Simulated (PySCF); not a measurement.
GeF₄: geometry relaxation

GeF₄ (tetrafluorogermane), SMILES [F][Ge]([F])([F])[F], computed with PBE0-D3(BJ)/def2-SVP geometry optimisation, gas phase (PySCF 2.14.0).

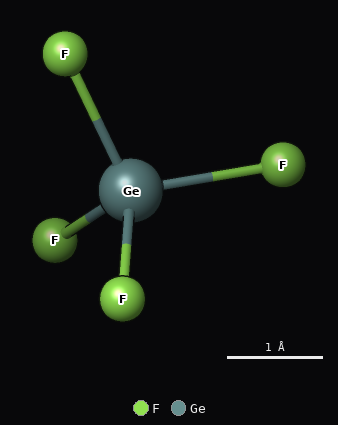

*The starting structure (ball-and-stick view, seen at a tilt). Sticks mark near contacts.*

Bond lengths as drawn: F–Ge 1.65 to 1.69 Å.

**The input**
```
{"job": {"xc": "PBE0", "basis": "def2-SVP", "d3": "d3bj", "grid": 1, "shake": 0.01, "kind": "geom"}, "charge": 0, "multiplicity": 1}
F      1.333790     0.823450     0.599390
Ge    -0.003940    -0.003910    -0.005750
F      0.496000    -1.052820    -1.207800
F     -1.078210     1.074830    -0.648280
F     -0.714070    -0.875520     1.224550
```

The first line tells a small driver script what to run in PySCF; the rest is the geometry in Å.

Launched with:
```bash
OMP_NUM_THREADS=1 python <driver script> task.json out
```

**The program's output**
```
step   0  E = -2475.29490384  max force = 0.023625
step   1  E = -2475.29269468  max force = 0.025126
step   2  E = -2475.29745359  max force = 0.008076
step   3  E = -2475.29770633  max force = 0.000915
step   4  E = -2475.29771411  max force = 0.000196
optimisation converged
```

**Trajectory as extended XYZ (Å, eV, eV/Å), 5 frames, from step=0 to step=4**
```
5
Properties=species:S:1:pos:R:3:forces:R:3 step=0 energy=-67356.20514
F     1.3338    0.8235    0.5994    0.4166   0.2807   0.1986
Ge   -0.0039   -0.0039   -0.0057    1.0404  -0.1815   0.3056
F     0.4960   -1.0528   -1.2078    0.3223  -0.6637  -0.7574
F    -1.0782    1.0748   -0.6483   -1.2148   1.2034  -0.6713
F    -0.7141   -0.8755    1.2246   -0.5645  -0.6389   0.9245
5
Properties=species:S:1:pos:R:3:forces:R:3 step=1 energy=-67356.14503
F     1.5306    0.6366    0.7333   -0.6559  -0.4037  -0.3025
Ge    0.1638   -0.1983    0.1031   -0.8040   0.1406  -0.2901
F     0.6766   -1.2851   -1.1511   -0.3896   0.8033   0.9174
F    -0.9727    0.9716   -0.5650    1.2313  -1.2920   0.7483
F    -0.6056   -1.1038    1.3787    0.6182   0.7519  -1.0731
5
Properties=species:S:1:pos:R:3:forces:R:3 step=2 energy=-67356.27452
F     1.5116    0.6241    0.7257   -0.0235  -0.0238  -0.0131
Ge    0.1622   -0.1976    0.1020   -0.4153   0.1339  -0.1454
F     0.6607   -1.2603   -1.1326   -0.0565   0.1337   0.1435
F    -0.9471    0.9415   -0.5421    0.3719  -0.3836   0.2239
F    -0.5947   -1.0868    1.3460    0.1233   0.1398  -0.2089
5
Properties=species:S:1:pos:R:3:forces:R:3 step=3 energy=-67356.28140
F     1.5089    0.6207    0.7264    0.0350   0.0102   0.0171
Ge    0.1594   -0.1965    0.1013   -0.0059   0.0260  -0.0019
F     0.6558   -1.2494   -1.1329    0.0243  -0.0324  -0.0470
F    -0.9386    0.9325   -0.5304   -0.0306   0.0371  -0.0135
F    -0.5927   -1.0864    1.3345   -0.0229  -0.0409   0.0454
5
Properties=species:S:1:pos:R:3:forces:R:3 step=4 energy=-67356.28161
F     1.5099    0.6186    0.7286    0.0062  -0.0040   0.0048
Ge    0.1588   -0.1963    0.1011   -0.0101   0.0091  -0.0033
F     0.6565   -1.2466   -1.1366    0.0041   0.0013  -0.0090
F    -0.9398    0.9359   -0.5277    0.0005   0.0026   0.0063
F    -0.5927   -1.0908    1.3336   -0.0008  -0.0090   0.0013
```

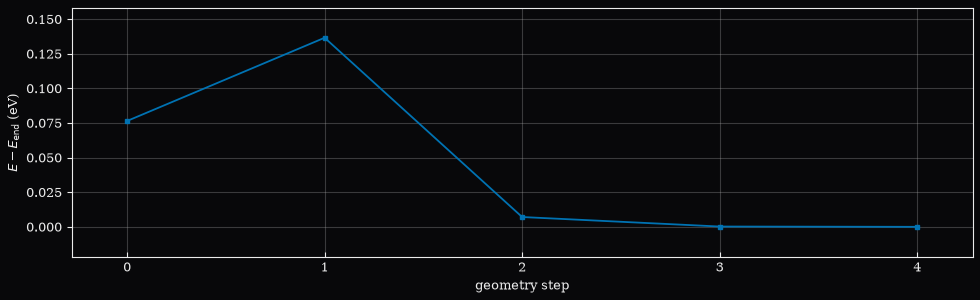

*Progress of the relaxation, step by step (steps are counted from 0).*

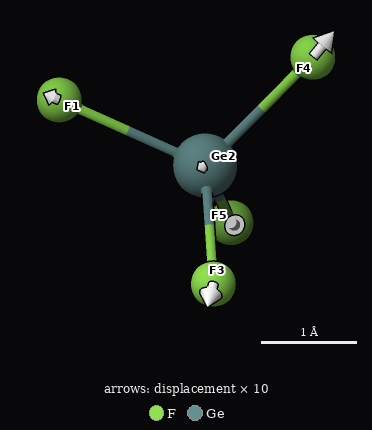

*The starting structure with the displacements as white arrows, magnified 10 times (ball-and-stick view, seen at a tilt). The two geometries are laid on each other by the best rigid fit.*

The energy falls by 0.076 eV in 4 geometry steps. Largest force component: 1.2 eV/Å at the start, 0.01 eV/Å at the end. The largest move after the best rigid fit is that of F4, 0.038 Å. By element the largest moves are F 0.038 Å, Ge 0.011 Å. Distances before and after: Ge2–F4 1.652 → 1.698 Å, Ge2–F3 1.672 → 1.698 Å, F1–Ge2 1.685 → 1.698 Å. (Atoms are counted from 1 in the order of the input.)

**Results in brief**

| quantity | value |
| --- | --- |
| outcome | converged |
| total energy | −2475.297714 hartree |
| dipole moment | 0.02 D |
| point group | Td |
| hardware | 1 CPU thread, shared host |
| wall time | 24 s |
| peak memory | 0.37 GiB |

Hardware used: one thread of Arm Neoverse N1. The machine was shared with other jobs.
